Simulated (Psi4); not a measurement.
# C4H5N (pyrrole): MP2/def2-SVP

What is the energy change on altering one bond length of C4H5N (pyrrole) at MP2/def2-SVP? 

The results are computed with Psi4 1.11.

1 further run of the same task is left out (set aside as unsound or not needed).

### 1 Starting point

The species is C4H5N (10 atoms), meant as a singlet with charge 0. As SMILES, `c1cc[nH]c1`. Geometry: relaxed at PBE0-D4/def2-TZVP.

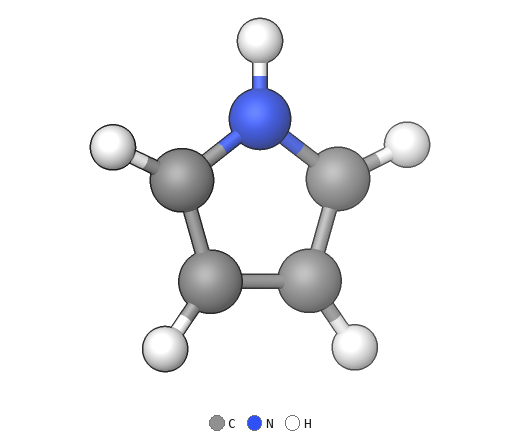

The structure, seen from a chosen angle (carbon grey, nitrogen blue, hydrogen white).

### 2 A single-point energy at MP2/def2-SVP

Contents of input.json:

```json
{
 "schema_name": "qcschema_input",
 "schema_version": 1,
 "molecule": {
  "schema_name": "qcschema_molecule",
  "schema_version": 2,
  "symbols": ["C", "C", "C", "N", "C", "H", "H", "H", "H", "H"],
  "geometry": [0.72678867, 1.12268629, -1.80733407, 1.41767254, -1.3689176, -1.11456047, 0.17064227, -1.93186702, 1.08583663, -1.2385265, 0.1249109, 1.73552447, -0.91859587, 1.99611771, -0.00642507, 1.36305945, 2.16071285, -3.44194716, 2.68624569, -2.61122356, -2.11535942, 0.17461069, -3.61750272, 2.22930991, -2.34685087, 0.24377467, 3.26865928, -1.87800982, 3.78436554, 0.17139816],
  "molecular_charge": 0,
  "molecular_multiplicity": 1,
  "fix_symmetry": "c1",
  "fix_com": true,
  "fix_orientation": true
 },
 "driver": "energy",
 "model": {
  "method": "mp2",
  "basis": "def2-SVP"
 },
 "keywords": {
  "puream": true,
  "e_convergence": 1e-09,
  "d_convergence": 1e-08,
  "scf_type": "pk",
  "num_frozen_docc": 5,
  "mp2_type": "conv"
 }
}
```

The run is started by

```sh
$ psi4 --qcschema input.json -n 1 --memory 1600MB
```

stdout:

```text
[...]
  Running in c1 symmetry.
[...]
  Nuclear repulsion =  161.734864080579968
[...]
  Multiplicity = 1
[...]
  Nalpha       = 18
  Nbeta        = 18
[...]
    Number of basis functions: 95
[...]
   @RHF iter   1:  -208.55203825525200   -7.45146e-02   4.32217e-03 ADIIS/DIIS
[...]
   @RHF iter  12:  -208.66017456970229   -3.41061e-12   2.57536e-09 DIIS
[...]
    Orbital Energies [Eh]
    ---------------------
    Doubly Occupied:
       1A    -15.603575     2A    -11.250417     3A    -11.250374
       4A    -11.206400     5A    -11.205433     6A     -1.283056
       7A     -1.031030     8A     -0.966801     9A     -0.786953
      10A     -0.762348    11A     -0.733017    12A     -0.593057
      13A     -0.583076    14A     -0.569913    15A     -0.545796
      16A     -0.527730    17A     -0.345960    18A     -0.297355
[...]
  @RHF Final Energy:  -208.66017456970229
   => Energetics <=
    Nuclear Repulsion Energy =            161.7348640805799675
    One-Electron Energy =                -601.7054929498299316
    Two-Electron Energy =                 231.3104542995476436
    Total Energy =                       -208.6601745697022920
[...]
 Multipole Moments:
 ------------------------------------------------------------------------------------
     Multipole            Electronic (a.u.)      Nuclear  (a.u.)        Total (a.u.)
 ------------------------------------------------------------------------------------
 L = 1.  Multiply by 2.5417464519 to convert [e a0] to [Debye]
 Dipole X            :         -0.1728003           -0.2915847           -0.4643850
 Dipole Y            :          0.3071899           -0.2573806            0.0498092
 Dipole Z            :         -0.5635497            1.2058342            0.6422845
 Magnitude           :                                                    0.7941434
[...]
	SCS-MP2 Total Energy (a.u.)        :  -209.33557977742524
	SOS-MP2 Total Energy (a.u.)        :  -209.32683028022180
	SCSN-MP2 Total Energy (a.u.)       :  -208.97713669582453
[...]
	SOS-PI-MP2 Total Energy (a.u.)     :  -209.37811148872328
[...]
	MP2 Total Energy (a.u.)            :  -209.35307877183217
[...]
```

The result, in JSON:

```text
{
 "driver": "energy",
 "model": {
  "method": "mp2",
  "basis": "def2-SVP"
 },
 "success": true,
 "return_result": -209.35307877183217,
 "properties": {
  "calcinfo_nbasis": 95,
  "calcinfo_nmo": 95,
  "calcinfo_nalpha": 18,
  "calcinfo_nbeta": 18,
  "calcinfo_natom": 10,
  "nuclear_repulsion_energy": 161.73486408057997,
  "return_energy": -209.35307877183217,
  "scf_one_electron_energy": -601.7054929498299,
  "scf_two_electron_energy": 231.31045429954764,
  "scf_dipole_moment": [-0.46438501562411033, 0.049809230266464555, 0.6422844543458162],
  "scf_total_energy": -208.6601745697023,
  "scf_iterations": 12,
  "mp2_same_spin_correlation_energy": -0.1800921171148942,
  "mp2_opposite_spin_correlation_energy": -0.5128120850149982,
  "mp2_singles_energy": 0.0,
  "mp2_doubles_energy": -0.6929042021298923,
  "mp2_correlation_energy": -0.6929042021298812,
  "mp2_total_energy": -209.35307877183217
 }
}
```

Wall time 6.6 s (1 thread of Intel Xeon Platinum 8488C (Sapphire Rapids), shared host); peak memory 0.53 GiB.

### 3 The distorted shape at the same level

Contents of c4h5n.py:

```python
import psi4

psi4.set_memory(1600000000)
psi4.set_num_threads(1)
psi4.set_output_file('run.log', False)

molecule = psi4.geometry("""
0 1
C     -0.019451    -0.065079     0.081629
C      0.346149    -1.383579     0.448229
C     -0.313751    -1.681479     1.612629
N     -1.059451    -0.593079     1.956429
C     -0.890151     0.397121     1.034629
H      0.721300     1.143400    -1.821400
H      1.017449    -2.040979    -0.081371
H     -0.311651    -2.573479     2.217729
H     -1.645951    -0.530179     2.767729
H     -1.397851     1.343421     1.128729
symmetry c1
no_reorient
no_com
""")

psi4.set_options({
    'basis': 'def2-SVP',
    'puream': True,
    'e_convergence': 1e-09,
    'd_convergence': 1e-08,
    'scf_type': 'pk',
    'num_frozen_docc': 5,
    'mp2_type': 'conv',
})

energy_value = psi4.energy("mp2", molecule=molecule)
print(f'total energy {energy_value:.8f} hartree = {energy_value * 27.211386:.5f} eV')
```

The run is started by

```sh
$ python c4h5n.py
```

run.log:

```text
[...]
  Running in c1 symmetry.
[...]
  Nuclear repulsion =  158.383329849751419
[...]
  Multiplicity = 1
[...]
  Nalpha       = 18
  Nbeta        = 18
[...]
    Number of basis functions: 95
[...]
   @RHF iter   1:  -208.23647415084199   -1.34006e-01   5.09729e-03 DIIS/ADIIS
[...]
   @RHF iter  14:  -208.43359379987214   -5.11591e-12   5.55731e-09 DIIS
[...]
    Orbital Energies [Eh]
    ---------------------
    Doubly Occupied:
       1A    -15.624758     2A    -11.293299     3A    -11.277221
       4A    -11.271383     5A    -11.232343     6A     -1.305584
       7A     -1.049034     8A     -0.985301     9A     -0.800614
      10A     -0.759163    11A     -0.740420    12A     -0.602763
      13A     -0.594786    14A     -0.591558    15A     -0.559026
      16A     -0.370048    17A     -0.345381    18A     -0.318402
[...]
  @RHF Final Energy:  -208.43359379987214
   => Energetics <=
    Nuclear Repulsion Energy =            158.3833298497514193
    One-Electron Energy =                -594.1916769325987389
    Two-Electron Energy =                 227.3747532829751776
    Total Energy =                       -208.4335937998721420
[...]
 Multipole Moments:
 ------------------------------------------------------------------------------------
     Multipole            Electronic (a.u.)      Nuclear  (a.u.)        Total (a.u.)
 ------------------------------------------------------------------------------------
 L = 1.  Multiply by 2.5417464519 to convert [e a0] to [Debye]
 Dipole X            :         26.3188657          -27.0156853           -0.6968196
 Dipole Y            :         43.5196322          -43.8557529           -0.3361208
 Dipole Z            :        -68.6174987           69.8615025            1.2440038
 Magnitude           :                                                    1.4649505
[...]
	SCS-MP2 Total Energy (a.u.)        :  -209.14406883673101
	SOS-MP2 Total Energy (a.u.)        :  -209.13716989659076
	SCSN-MP2 Total Energy (a.u.)       :  -208.75578034155711
[...]
	SOS-PI-MP2 Total Energy (a.u.)     :  -209.19129113479988
[...]
	MP2 Total Energy (a.u.)            :  -209.15786671701164
[...]
```

Standard output:

```text
total energy -209.15786672 hartree = -5691.47545 eV
```

Wall time 6 s (1 thread of Intel Xeon Platinum 8488C (Sapphire Rapids), shared host); peak memory 0.53 GiB.

### 4 Outcome

At MP2/def2-SVP, 5 core orbitals frozen:

| quantity | value |
| --- | --- |
| first shape: total energy | -209.35308 Eh |
| first shape: HOMO energy (Hartree–Fock orbitals) | -8.09 eV |
| first shape: LUMO energy (Hartree–Fock orbitals) | 4.79 eV |
| first shape: HOMO–LUMO gap (Hartree–Fock orbitals) | 12.88 eV |
| first shape: correlation energy (5 core orbitals frozen) | -692.9 mEh |
| distorted shape: total energy | -209.15787 Eh |
| distorted shape: HOMO energy (Hartree–Fock orbitals) | -8.66 eV |
| distorted shape: LUMO energy (Hartree–Fock orbitals) | 0.43 eV |
| distorted shape: HOMO–LUMO gap (Hartree–Fock orbitals) | 9.10 eV |
| distorted shape: correlation energy (5 core orbitals frozen) | -724.3 mEh |
| energy change with the C1–H6 bond stretched from 1.079 to 2.373 Å | 5.312 eV |

One bond (distorted shape) is far stretched, which a spin-restricted single reference describes badly; perturbation theory on it can break down and give far too much correlation. With the C1–H6 bond stretched from 1.079 to 2.373 Å the energy rises by 5.31 eV (122 kcal/mol). The first shape isn't relaxed at this level, so the change isn't measured from a minimum. A restricted reference can't describe the breaking bond well at this length.
